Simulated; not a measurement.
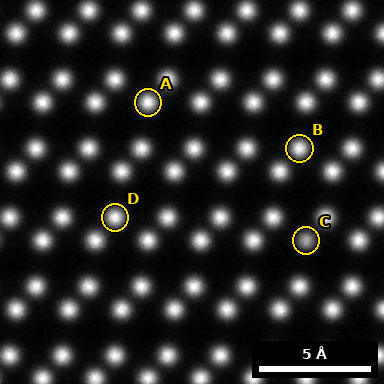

HAADF-like image of Cm₂C (P-3m1, No. 164) along [201]. The image is simulated as a sum over atoms of Z^1.8, blurred by a 0.65 Å probe (no channelling). The probe carries 25 % of its weight in a tail 2.5 times as wide. Shot noise was added.

The sample is 3 repeats (28.8 Å) thick. One point defect was put into the perfect crystal, without relaxing the atoms around it. Brightness is counted from the darkest point of the image. Host structure: a calculation's starting geometry; the starting structure was generated, so it need not be a known form of this composition.

Which ringed column holds the defect, and does it scatter more or less than its equals?

C; it scatters less. The column holds 3 atoms (Cm) through the sample, and one Cm atom is missing, so its peak drops to about 65 % of that of its equals.

The calculation behind this (6 atoms in its input, 2 SCF iterations) was stopped at its time limit after 2.6 min of wall time on 2 threads (processor not recorded). The program was a development build.
